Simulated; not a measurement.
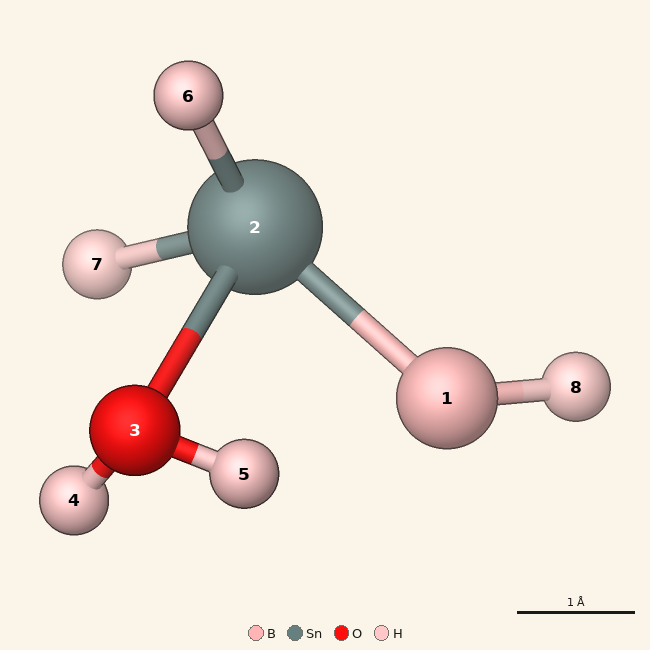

Orthographic view. Depth is shown by fading: the farther an atom, the more it takes the colour of the background. The computed structure is the end point of a PBE-D4/def2-SVP optimisation. No frequency run is at hand to confirm it as a minimum.

Write a Z-matrix (Å, degrees) in the order of the atom numbers, with these reference atoms: 2 to 1; 3 to 2, 1; 4 to 3, 2, 1; 5 to 3, 4, 2; 6 to 2, 1, 5; 7 to 2, 6, 3; 8 to 1, 2, 6.

```
B  
Sn   1   2.216
O    2   2.499   1    77.1
H    3   0.979   2   107.5   1   -97.7
H    3   1.010   4   103.2   2   -84.0
H    2   1.741   1   126.2   5    72.1
H    2   1.751   6   106.5   3    83.3
H    1   1.223   2   124.5   6  -107.7
```

The calculation behind this (8 atoms in its input) took 27 s of wall time on 2 threads of Arm Neoverse V1. The host was shared, so the time is rough. The program was a development build.
